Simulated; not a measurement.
# 1T-PdTe₂ bilayer from above and from the side

1T-PdTe₂ bilayer; a = 4.002 Å in the plane. Cell and atoms were relaxed with PBE with D3(BJ) dispersion.

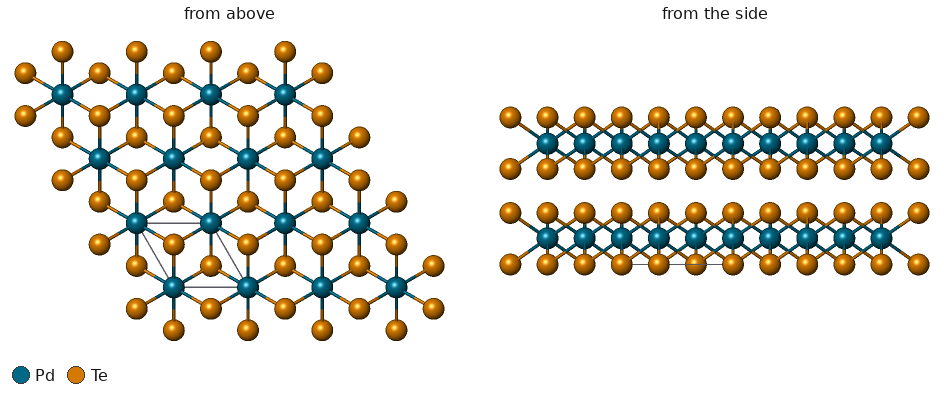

Two layers lie on one another. The gap between them, from the highest nuclei of one to the lowest of the next, measures 2.37 Å, and no bonds cross it. The closest atoms on its two sides are 3.31 Å apart. Each Pd has six Te neighbours, 2.68–2.71 Å away, at the corners of a distorted octahedron. Seen from above, the upper and lower neighbours of Pd show at different places, turned by about 60°, which tells the octahedron from a prism.

The run (cell relaxation, PBE-D3(BJ), Te2Pd, 6 atoms, k-mesh 12×12×1, cutoff 420 eV) took 2 min on 4 threads of Arm Neoverse V1, shared host.
